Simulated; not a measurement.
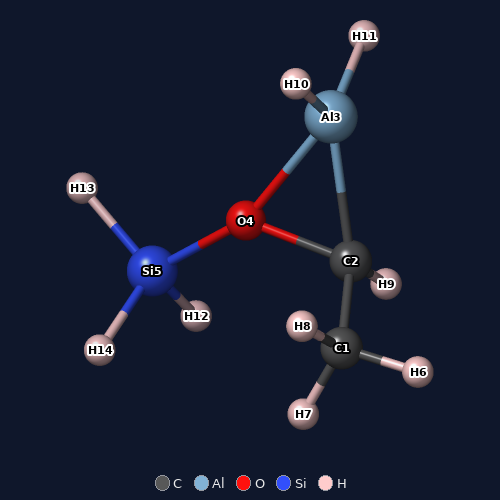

The system is C2H9AlOSi; the picture shows the reference structure. The first coordinate is: dihedral C2–O4–Si5–H12; the second: dihedral H6–C1–C2–Al3. Nothing is relaxed (all other coordinates rigid). The scan uses a 17 × 17 grid. Points are written as (first, second). All energies are given in kJ/mol relative to the lowest grid point. Theory: RHF/def2-SVP.

Its coordinates:

```yaml
atoms:
  - { symbol: C, position_ang: [-1.4045, 0.9387, 0.6813] }
  - { symbol: C, position_ang: [-0.0718, 0.2851, 0.9462] }
  - { symbol: Al, position_ang: [1.7072, 0.9830, 0.4935] }
  - { symbol: O, position_ang: [0.5210, -0.2791, -0.3515] }
  - { symbol: Si, position_ang: [0.0544, -1.5691, -1.3117] }
  - { symbol: H, position_ang: [-1.7629, 1.3740, 1.6168] }
  - { symbol: H, position_ang: [-2.1681, 0.2352, 0.3341] }
  - { symbol: H, position_ang: [-1.3249, 1.7447, -0.0493] }
  - { symbol: H, position_ang: [-0.1565, -0.5614, 1.6263] }
  - { symbol: H, position_ang: [1.8127, 2.3439, -0.3071] }
  - { symbol: H, position_ang: [2.9901, 0.2786, 1.0960] }
  - { symbol: H, position_ang: [-0.2553, -2.7218, -0.4402] }
  - { symbol: H, position_ang: [1.1871, -1.8715, -2.2059] }
  - { symbol: H, position_ang: [-1.1414, -1.2097, -2.0994] }
```

Range: dihedral C2–O4–Si5–H12 from −135.0 to 45.0°; dihedral H6–C1–C2–Al3 from −193.0 to −13.0°.

Q: What landscape does the calculation give?

A: The lowest grid point is at (−45.0°, −103.0°). The energy also falls towards the edge at (−135.0°, −103.0°) (2.3 kJ/mol above the lowest) and (45.0°, −103.0°) (2.6 kJ/mol above the lowest), where a further well may lie outside the range. The highest grid point, (−112.5°, −170.5°), lies 20.4 kJ/mol above the lowest.

```
dihedral H6–C1–C2–Al3 ↓, dihedral C2–O4–Si5–H12 →  −135.0  −112.5  −90.0  −67.5  −45.0  −22.5   0.0  22.5  45.0
                                            −13.0    13.3    14.0   13.5   12.1   11.3   12.0  13.5  14.2  13.6
                                            −35.5    19.9    20.4   19.4   18.0   17.5   18.6  20.0  20.2  19.4
                                            −58.0    16.9    17.5   16.3   14.6   14.2   15.6  17.1  17.2  16.0
                                            −80.5     7.4     8.2    7.3    5.5    4.8    6.1   7.8   8.2   6.9
                                           −103.0     2.3     3.2    2.7    1.0    0.0    0.9   2.7   3.5   2.6
                                           −125.5     7.3     8.1    7.6    6.2    5.2    5.9   7.5   8.4   7.7
                                           −148.0    16.8    17.4   16.6   15.2   14.6   15.5  17.0  17.4  16.7
                                           −170.5    19.9    20.4   19.3   17.7   17.3   18.5  20.0  20.2  19.1
                                           −193.0    13.3    14.2   13.2   11.4   10.7   12.0  13.7  14.1  12.9
```

The table holds every second grid line.

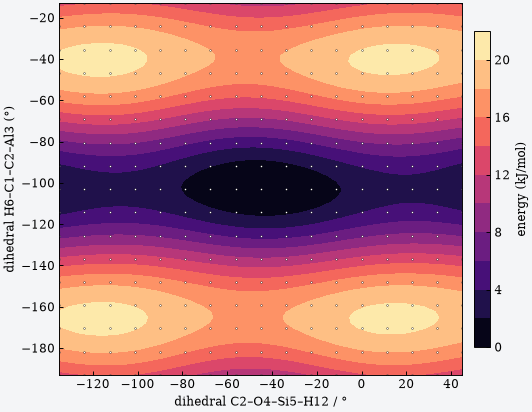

In the figure: filled contours, dots at the grid points. Between grid points the surface is interpolated.

Each point was launched as `dft run input.yaml --threads 1 --pin off --max-ram 2560MiB --backend cpu --events-out ev --progress --plain --runs-dir out`. Time for the 289 points that were run: 32 min on 1 thread of Arm Neoverse N1, with other jobs on the host.
